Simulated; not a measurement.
# CH9BGeN2O: what the fields show

The calculation's input:

```
crystal:
  periodic: [false, false, false]
  atoms:
    - { symbol: C, position_ang: [-0.4499, -1.3038, 1.3079] }
    - { symbol: Ge, position_ang: [0.9498, -0.6862, 0.1349] }
    - { symbol: O, position_ang: [1.7261, -2.1194, -0.574] }
    - { symbol: "N", position_ang: [0.3479, 0.3831, -1.2488] }
    - { symbol: B, position_ang: [-0.2089, 1.6701, -0.6466] }
    - { symbol: "N", position_ang: [-1.672, 2.0962, -0.7518] }
    - { symbol: H, position_ang: [-0.067, -1.9068, 2.1026] }
    - { symbol: H, position_ang: [-1.2052, -1.8079, 0.6941] }
    - { symbol: H, position_ang: [-0.9805, -0.3537, 1.7914] }
    - { symbol: H, position_ang: [1.986, 0.1313, 0.9846] }
    - { symbol: H, position_ang: [2.1269, -2.5963, 0.2428] }
    - { symbol: H, position_ang: [1.0923, 0.618, -1.8573] }
    - { symbol: H, position_ang: [0.4959, 2.4098, -0.0712] }
    - { symbol: H, position_ang: [-1.9242, 2.121, -1.7523] }
    - { symbol: H, position_ang: [-2.2391, 1.2937, -0.3269] }
basis:
  gaussian: { orbitals: def2-SVP }
hamiltonian:
  xc: pbe0
relax:
  f_tol: 0.015
  max_steps: 40
output:
  orbitals: {}
```

Command:

```sh
dft run input.yaml --threads 2 --pin off --max-ram 3072MiB --backend cpu --events-out ev --progress --plain --runs-dir out
```

The fields are those of the relaxed geometry.

Method: RKS PBE0/def2-SVP.

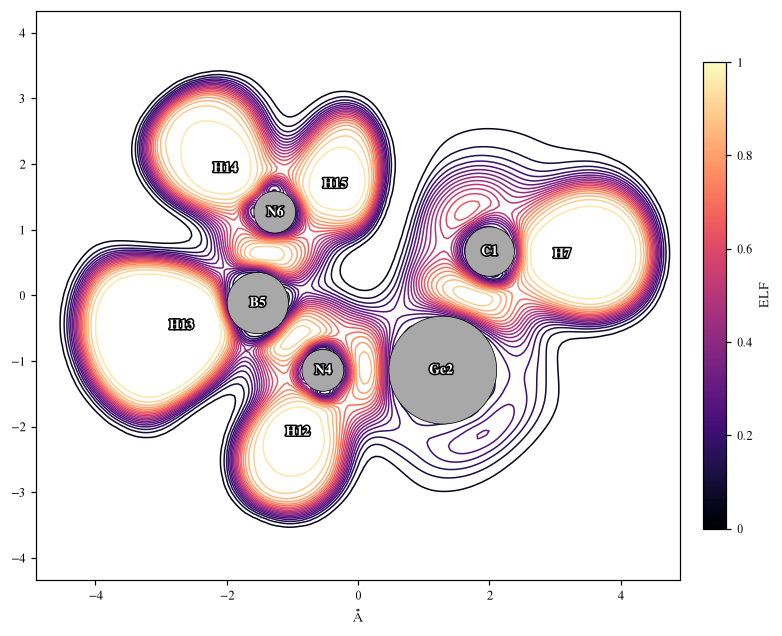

Figure 1. ELF on the plane of atoms Ge2, C1 and H7. Grey discs cover the atomic cores.

> Read the bonding off the picture.

- Atoms in the plane: C, Ge, N, B and H.
- B–N (1.41 Å): the ELF peaks at about 0.95 between the atoms (a polar covalent bond).
- Ge–N (1.83 Å): the ELF peaks at about 0.90 in the valence shell of N, 0.6 Å from its nucleus, and is about 0.50 at the midpoint.
- C–Ge (1.94 Å): the ELF peaks at about 0.95 in the valence shell of C, 0.7 Å from its nucleus, and is about 0.70 at the midpoint.
- N–H (1.01 Å): the ELF climbs to about 1 towards the hydrogen, as it does in any bond to H (a covalent bond by its length).
- C–H (1.10 Å): the ELF climbs to about 1 towards the hydrogen: a covalent bond by its length.

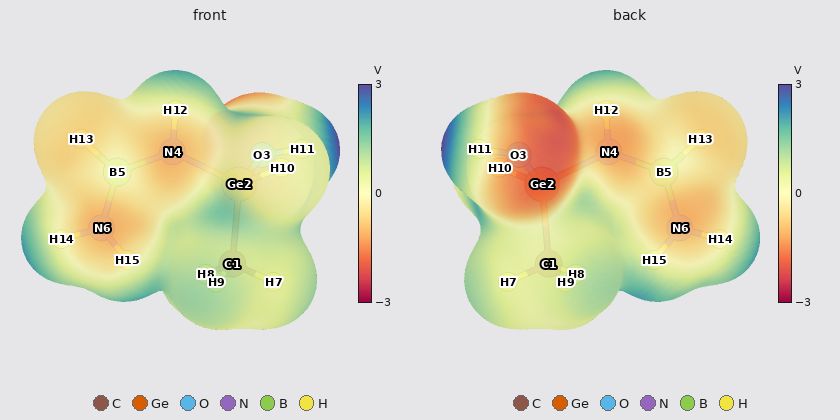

Figure 2. The molecular electrostatic potential painted on the density surface at 0.004 e/bohr³, seen from the front and from behind; red is negative and blue positive.

> Where is the surface potential most negative and most positive?

The most negative region (about −2.1 V) lies over O3, the most positive (about +2.8 V) over H11. O3 is a likely acceptor of a hydrogen bond.

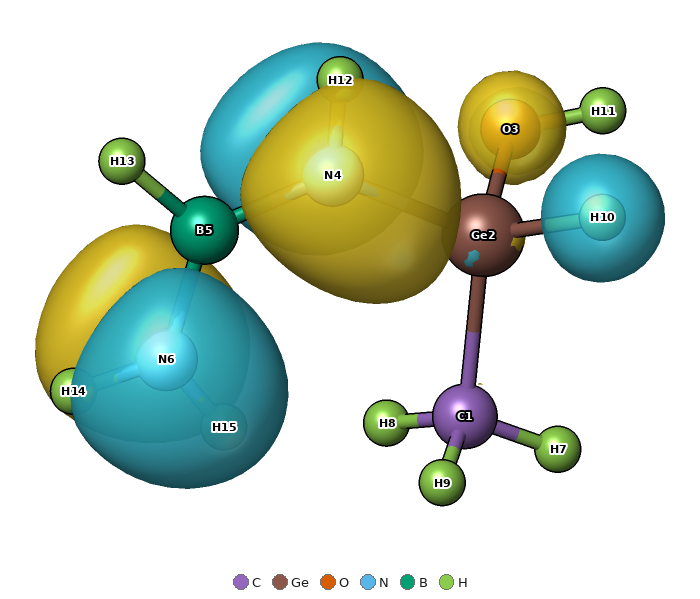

Figure 3. The HOMO at ±0.08 Å⁻³ᐟ² (yellow and cyan are the two phases), seen at a tilt.

> What is the character of this orbital?

By Hirshfeld shares it lies mainly on N6 (about 35 %) and N4 (about 35 %); largely a combination of lone pairs on N6 and N4. Its energy is −6.81 eV.

Run time: the PBE0/def2-SVP relaxation behind this (15 atoms in its input) needed 2.8 min of wall time on 2 threads of Arm Neoverse V1, with a peak memory of 0.46 GiB. The host was shared, and the program was a development build.
